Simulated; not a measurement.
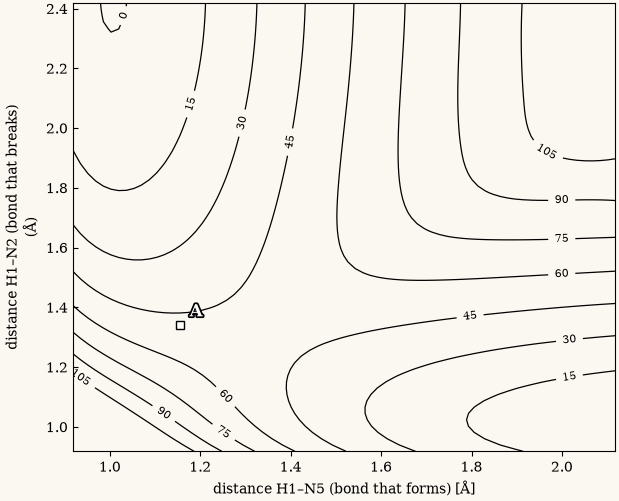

The reacting system CH₄N₂O (one molecule; an intramolecular 1,3-shift). Coordinates scanned: (1) distance H1–N5 (bond that forms); (2) distance H1–N2 (bond that breaks). Relaxed at each point: all other coordinates. Grid: 12 × 12 points. Points are written as (first, second). Energies: kcal/mol, counted from the lowest grid point. The reference is spin-restricted, so regions where a bond is pulled apart into radicals lie too high. These are results of an electronic-structure code, RKS BHLYP-D4/def2-SVP, not measurements.

Drawn: contour lines labelled in kcal/mol (none above 105), the point A. Between grid points the surface is interpolated.

**Which way does the force act at A, and how strong is it?**

A, at (1.155 Å, 1.342 Å), is not a stationary point. The computed force is 11 kcal/mol for each Å towards larger values of the first coordinate and 85 kcal/mol for each Å towards larger values of the second coordinate.

Timing: the run behind this (8 atoms in its input) took 35 min on one thread of Arm Neoverse V1. The command was `dft run input.yaml --threads 1 --pin off --max-ram 2560MiB --backend cpu --events-out ev --progress --plain --runs-dir out`. The host was shared, and the program was a development build.
